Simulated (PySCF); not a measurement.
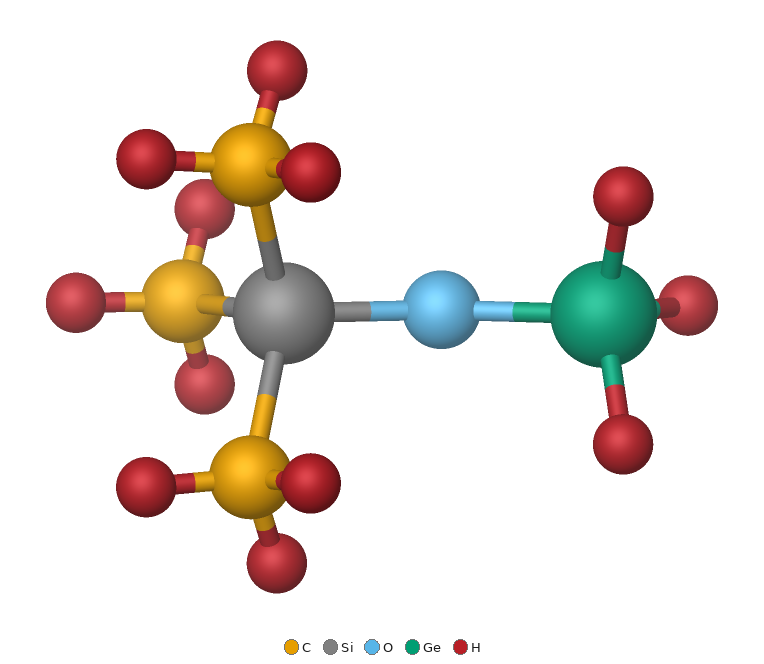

The picture shows a molecular structure as a ball-and-stick model. Every bond is drawn as one stick, whatever its order.

The geometry was computed by an optimisation with GFN2-xTB. No frequency run is at hand to confirm it as a minimum.

What does the picture show?

Formula C3H12GeOSi. As SMILES it reads `C[Si](C)(C)[O][GeH3]`. Among its groups: Si–O bond. This geometry has Cs symmetry. Coordination: 3 C tetrahedral; 1 Si tetrahedral; 1 O bent; 1 Ge tetrahedral.

The parts below concern this one geometry. Atoms keep their numbers from picture to picture.

Spin–spin coupling

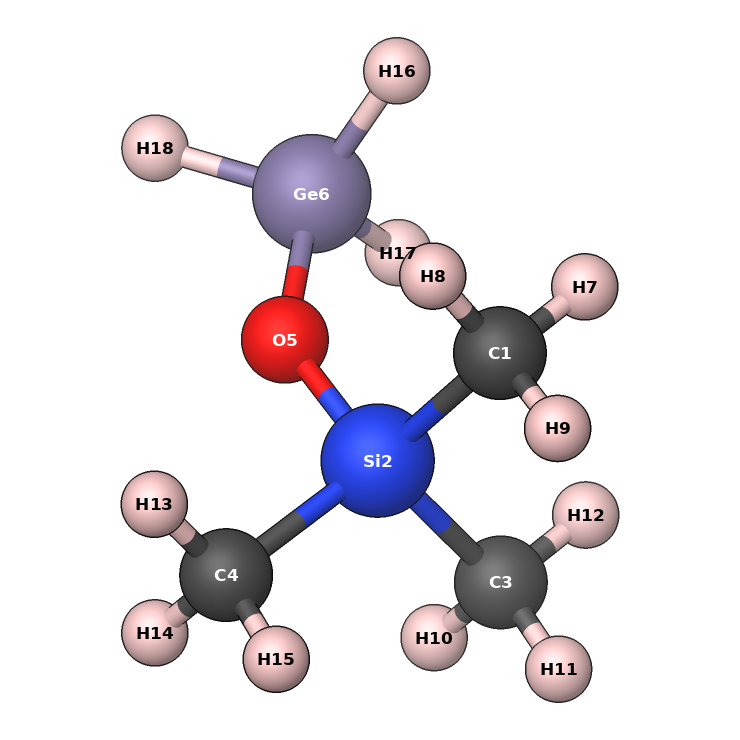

No frequency run is at hand to confirm it as a minimum. Properties computed with B3LYP/pcJ-1 (pcSseg-1 on Ge) indirect spin-spin coupling, non-relativistic, gas phase (PySCF 2.14.0). Isotopes: 13C, 1H, 17O, 29Si.

Give the spin–spin coupling constants of these pairs, with the number of bonds between them: C1/Si2, Si2/C4, Si2/H14, Si2/H11, Si2/H8, Si2/H15, Si2/H9, Si2/H10, Si2/H17, Si2/H18, Si2/H16.

```
    pair  bonds apart  J (Hz)
 C1, Si2            1   −53.8
 Si2, C4            1   −61.6
Si2, H14            2     7.2
Si2, H11            2     1.9
 Si2, H8            2     6.9
Si2, H15            2     2.1
 Si2, H9            2     1.9
Si2, H10            2     6.9
Si2, H17            3     0.6
Si2, H18            3    −6.7
Si2, H16            3     0.6
```

Quadrupole coupling

No frequency run is at hand to confirm it as a minimum. Electric field gradients from the ground-state density, B3LYP/pcJ-1 (pcSseg-1 on Ge) (PySCF 2.14.0), non-relativistic apart from any core potentials.

Give the largest field-gradient component, the quadrupole coupling constant and the asymmetry for 17O at O5 (Q = −25.6 mb), 73Ge at Ge6 (Q = −196 mb), 2H at H7 (Q = 2.86 mb), 2H at H8 (Q = 2.86 mb).

```tsv
atom	V_zz (a.u.)	e²qQ/h (MHz)	η
O5	1.184	−7.12	0.25
Ge6	1.488	−68.5	0.07
H7	0.313	0.210	0.01
H8	0.313	0.211	0.02
```

Dipole moment

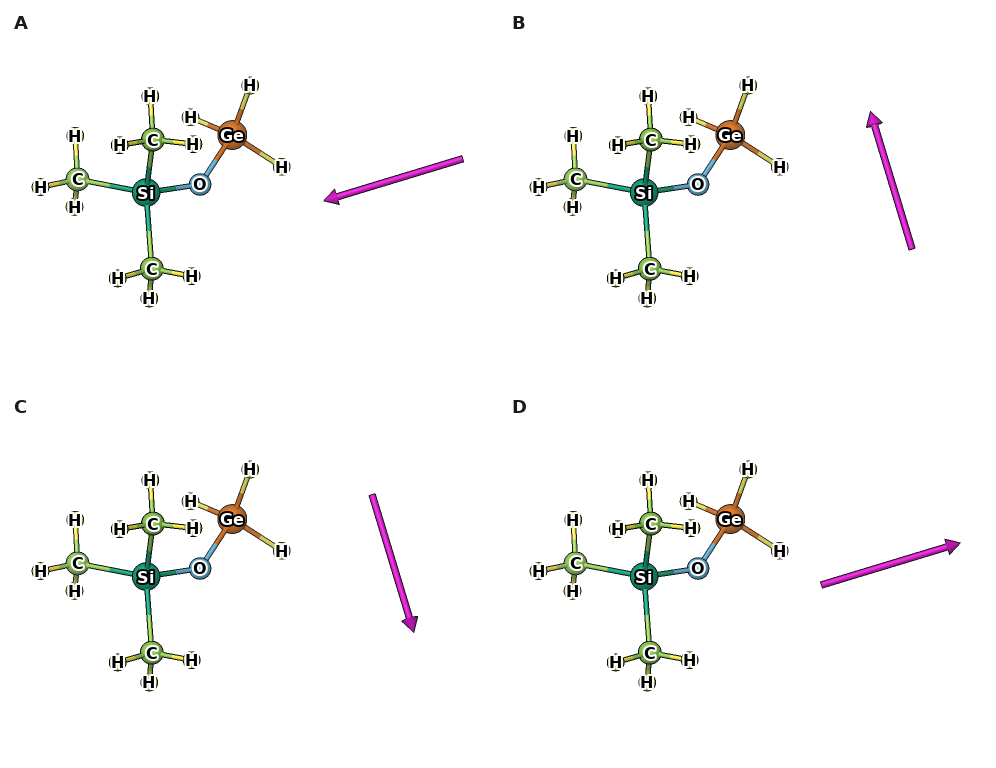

The same molecule four times, each with an arrow. No frequency run is at hand to confirm it as a minimum. Method: B3LYP/pcJ-1 (pcSseg-1 on Ge), gas phase (PySCF 2.14.0).

> Which arrow points along the dipole moment, from the negative to the positive end?

B. The dipole moment is 0.76 D.

The geometry is semi-empirical. Around Ge, Si such bond lengths and angles can be off by a tenth of an ångström or more and by several degrees, and values that hang on the shape move with them.

The PySCF run behind this (18 atoms in its input) took 1.9 min of wall time on one thread (processor not recorded).
